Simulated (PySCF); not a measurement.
| atom | x (Å) | y (Å) | z (Å) |
| --- | --- | --- | --- |
| C | -2.0320 | -0.0125 | -0.5589 |
| C | -0.6349 | -0.5711 | -0.2393 |
| C | 0.4274 | 0.0242 | -1.0892 |
| C | 1.4641 | 0.8257 | -0.4129 |
| C | 2.0074 | -0.0581 | 0.7161 |
| O | 3.1704 | -0.3037 | 0.8666 |
| O | 1.0740 | -0.5917 | 1.5093 |
| C | -0.2844 | -0.2970 | 1.2293 |
| H | -2.7785 | -0.4700 | 0.0855 |
| H | -2.2851 | -0.2232 | -1.5937 |
| H | -2.0510 | 1.0643 | -0.4112 |
| H | -0.6710 | -1.6583 | -0.4017 |
| H | 0.6090 | -0.3743 | -2.0704 |
| H | 2.2809 | 1.1100 | -1.0724 |
| H | 1.0515 | 1.7285 | 0.0560 |
| H | -0.8616 | -0.9329 | 1.9030 |
| H | -0.4933 | 0.7521 | 1.4742 |

Geometry: GFN2-xTB.

Theory: UKS B3LYP, pcH-1 on C H O, non-relativistic, mean-field spin-orbit, GIAO (PySCF 2.14.0, density-fitted response routines).

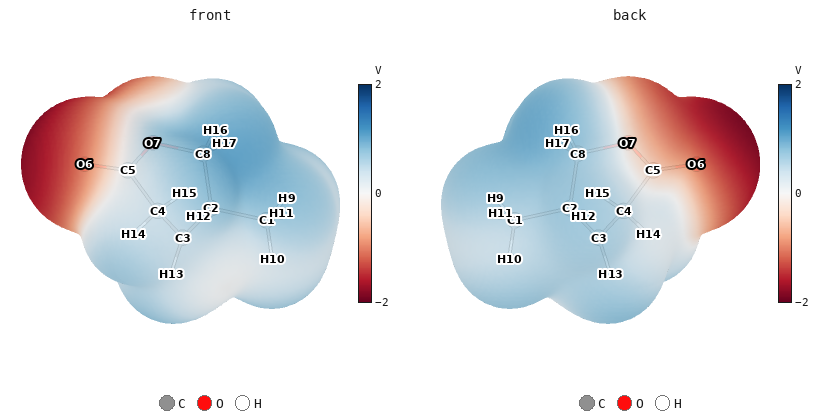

C6H9O2 (SMILES C[C@H]1[CH]CC(=O)OC1) (doublet). The molecular electrostatic potential painted on the density surface at 0.001 e/bohr³, seen from the front and from behind; the colour scale runs from red (negative) to blue (positive).

Which sites attract a positive test charge, and which a negative one?

Answer. A positive charge is drawn to the negative regions and a negative charge to the positive ones. The most negative region (about −1.8 V, or −42 kcal/mol for a unit charge) lies over O6, the most positive (about +1.0 V, or +23 kcal/mol for a unit charge) over H15 and H17. O6 is a likely acceptor of a hydrogen bond.

Timing: the PySCF run behind this (17 atoms in its input) took 99 s on one thread of Arm Neoverse V1, with a peak memory of 0.97 GiB. The host was shared with other jobs, which can slow a run.
